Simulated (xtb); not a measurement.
# C3H7FGe (SMILES C=C[CH](F)[GeH3]) at GFN2-xTB

Aim: the vertical singlet–triplet gap of C3H7FGe at GFN2-xTB, from 2 runs. 

Program for the calculation: xtb 6.7.1.

6 further runs of the same task are left out: 6 set aside as unsound or not needed.

### 1 The molecule

C3H7FGe has 12 atoms, charge 0, and is taken as a singlet. SMILES: `C=C[CH](F)[GeH3]`. The shape comes from GFN2-xTB, which is rough for such elements, and wasn't checked as a minimum. This is one conformer, not always the lowest.

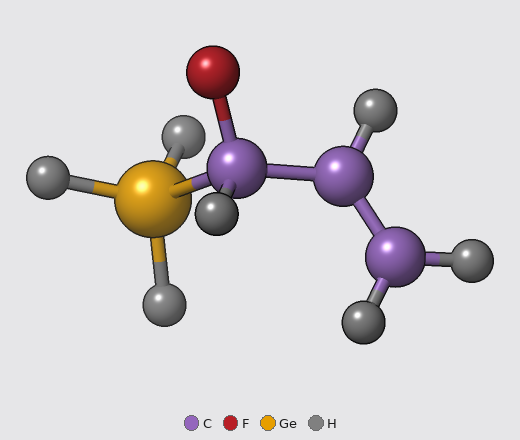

The structure, seen from a chosen angle (carbon purple, fluorine red, germanium amber, hydrogen grey).

### 2 Energy and forces at GFN2-xTB

xtb.inp reads:

```
$chrg 0
$spin 0
$end
```

struc.tmol reads:

```
$coord
     -3.268640380504      1.957548395239      0.151385959844  c
     -2.120896321451     -0.208795839510      0.625253682855  c
      0.550231555707     -0.416042103598      1.455296985836  c
      0.888435840232     -2.558726967266      2.939034349847  f
      2.915639540424     -0.846257153130     -1.467164465898  ge
     -5.188072999809      2.030831974352     -0.514156683988  h
     -2.323701729146      3.744038781676      0.411242199241  h
     -3.074338740370     -1.998328685008      0.370915443742  h
      1.108399961138      1.191340040748      2.632105032685  h
      2.921138643447      1.492486795968     -3.049696711705  h
      2.075467305415     -3.021067360917     -3.052852554333  h
      5.516299530395     -1.367008981293     -0.501382135386  h
$end
```

On the command line:

```
$ xtb struc.tmol --grad --gfn 2 -I xtb.inp > struc.out 2> xtb.err
```

Output:

```text
* xtb version 6.7.1
[...]
          :  # basis functions                  33          :
[...]
          :  # electrons                        30          :
[...]
          :  Hamiltonian                  GFN2-xTB          :
[...]
          :  net charge                          0          :
          :  unpaired electrons                  0          :
[...]
   *** convergence criteria satisfied after 12 iterations ***
[...]
         ::                     SUMMARY                     ::
         :::::::::::::::::::::::::::::::::::::::::::::::::::::
         :: total energy             -16.598916489868 Eh    ::
         :: gradient norm              0.000421729945 Eh/a0 ::
         :: HOMO-LUMO gap              4.808376712280 eV    ::
         ::.................................................::
         :: SCC energy               -16.772793765922 Eh    ::
         :: -> isotropic ES            0.012415674806 Eh    ::
         :: -> anisotropic ES          0.001450272650 Eh    ::
         :: -> anisotropic XC          0.004076088845 Eh    ::
         :: -> dispersion             -0.006671554927 Eh    ::
         :: repulsion energy           0.173877276055 Eh    ::
         :: add. restraining           0.000000000000 Eh    ::
         :: total charge              -0.000000000000 e     ::
         :::::::::::::::::::::::::::::::::::::::::::::::::::::
[...]
        15        2.0000           -0.3999857             -10.8842 (HOMO)
        16                         -0.2232811              -6.0758 (LUMO)
[...]
     #   Z          covCN         q      C6AA      α(0)
     1   6 c        2.838    -0.096    30.403     9.036
     2   6 c        2.908    -0.037    28.910     8.817
     3   6 c        3.570     0.096    19.748     6.466
     4   9 f        0.804    -0.249    11.751     4.049
     5  32 ge       3.741     0.098   169.817    23.393
     6   1 h        0.926     0.048     2.350     2.397
     7   1 h        0.926     0.039     2.459     2.452
     8   1 h        0.925     0.056     2.252     2.347
     9   1 h        0.924     0.046     2.370     2.408
    10   1 h        0.939    -0.008     3.191     2.793
    11   1 h        0.940     0.000     3.053     2.732
    12   1 h        0.939     0.007     2.942     2.682
[...]
     #   Z sym  total        # sym  WBO       # sym  WBO       # sym  WBO
 ---------------------------------------------------------------------------
     1   6 c    3.991 --     2 c    1.949     6 h    0.976     7 h    0.974
     2   6 c    3.990 --     1 c    1.949     3 c    1.040     8 h    0.962
     3   6 c    3.876 --     2 c    1.040     9 h    0.955     4 f    0.915
                             5 ge   0.810
     4   9 f    1.048 --     3 c    0.915
     5  32 ge   3.556 --    11 h    0.865    10 h    0.861    12 h    0.858
                             3 c    0.810
     6   1 h    0.998 --     1 c    0.976
     7   1 h    0.998 --     1 c    0.974
     8   1 h    0.997 --     2 c    0.962
     9   1 h    0.998 --     3 c    0.955
    10   1 h    1.000 --     5 ge   0.861
    11   1 h    1.000 --     5 ge   0.865
[...]
molecular dipole:
                 x           y           z       tot (Debye)
 q only:        0.065       0.500      -0.619
   full:       -0.101       0.601      -0.442       1.914
molecular quadrupole (traceless):
[...]
          | TOTAL ENERGY              -16.598916489868 Eh   |
          | GRADIENT NORM               0.000421729945 Eh/α |
          | HOMO-LUMO GAP               4.808376712280 eV   |
           -------------------------------------------------
[...]
```

Standard error:

```text
normal termination of xtb
```

It took 0.039 s on 1 thread of AMD EPYC 9R14 (Zen 4), shared host.

### 3 The triplet

coord reads:

```
$coord angs
    -1.7296900     1.0358900     0.0801100  C
    -1.1223300    -0.1104900     0.3308700  C
     0.2911700    -0.2201600     0.7701100  C
     0.4701400    -1.3540200     1.5552700  F
     1.5428900    -0.4478200    -0.7763900  Ge
    -2.7454100     1.0746700    -0.2720800  H
    -1.2296500     1.9812600     0.2176200  H
    -1.6268700    -1.0574700     0.1962800  H
     0.5865400     0.6304300     1.3928500  H
     1.5458000     0.7897900    -1.6138300  H
     1.0982900    -1.5986800    -1.6155000  H
     2.9191000    -0.7233900    -0.2653200  H
$end
```

On the command line:

```
$ xtb coord --grad -u 2 --gfn 2 > xtb.out
```

Output, shortened:

```text
* xtb version 6.7.1
[...]
          :  # basis functions                  33          :
[...]
          :  # electrons                        30          :
[...]
          :  Hamiltonian                  GFN2-xTB          :
[...]
          :  net charge                          0          :
          :  unpaired electrons                  2          :
[...]
   *** convergence criteria satisfied after 13 iterations ***
[...]
         ::                     SUMMARY                     ::
         :::::::::::::::::::::::::::::::::::::::::::::::::::::
         :: total energy             -16.416666269967 Eh    ::
         :: gradient norm              0.276672661085 Eh/a0 ::
         :: HOMO-LUMO gap              2.031374875260 eV    ::
         ::.................................................::
         :: SCC energy               -16.590543546027 Eh    ::
         :: -> isotropic ES            0.011963153067 Eh    ::
         :: -> anisotropic ES          0.001554865340 Eh    ::
         :: -> anisotropic XC          0.003675727323 Eh    ::
         :: -> dispersion             -0.006674315364 Eh    ::
         :: repulsion energy           0.173877276059 Eh    ::
         :: add. restraining           0.000000000000 Eh    ::
         :: total charge               0.000000000000 e     ::
         :::::::::::::::::::::::::::::::::::::::::::::::::::::
[...]
        16        1.0000           -0.2105701              -5.7299 (HOMO)
        17                         -0.1359185              -3.6985 (LUMO)
[...]
molecular dipole:
                 x           y           z       tot (Debye)
 q only:        0.439       0.383      -0.557
   full:        0.263       0.484      -0.366       1.682
molecular quadrupole (traceless):
[...]
          | TOTAL ENERGY              -16.416666269967 Eh   |
          | GRADIENT NORM               0.276672661085 Eh/α |
          | HOMO-LUMO GAP               2.031374875260 eV   |
           -------------------------------------------------
[...]
```

Standard error:

```text
normal termination of xtb
```

It took 0.039 s on 1 thread of AMD EPYC 9R14 (Zen 4), shared host.

### 4 Outcome

At GFN2-xTB:

| quantity | value |
| --- | --- |
| singlet: total energy | -16.59892 Eh |
| singlet: dipole moment | 1.91 D |
| singlet: HOMO energy | -10.88 eV |
| singlet: LUMO energy | -6.08 eV |
| singlet: HOMO–LUMO gap | 4.81 eV |
| singlet: dispersion energy | -17.52 kJ/mol |
| singlet: largest force on an atom | 0.014 eV/Å |
| singlet: mean polarisability (D4 model) | 69.6 bohr³ |
| triplet: total energy | -16.41667 Eh |
| triplet: dipole moment | 1.68 D |
| triplet: HOMO energy (partly filled) | -5.73 eV |
| triplet: LUMO energy | -3.70 eV |
| triplet: dispersion energy | -17.52 kJ/mol |
| triplet: largest force on an atom | 10.238 eV/Å |
| triplet: mean polarisability (D4 model) | 69.6 bohr³ |
| vertical energy of the triplet above the singlet | 4.959 eV |

The method runs without spin polarisation, so open shells lack the exchange term that lowers high spin: such gaps come out too high and can have the wrong sign. At this shape the triplet lies 4.96 eV (114 kcal/mol) above the singlet. Mulliken charges (triplet) run from -0.22 on F4 to +0.11 on C3.
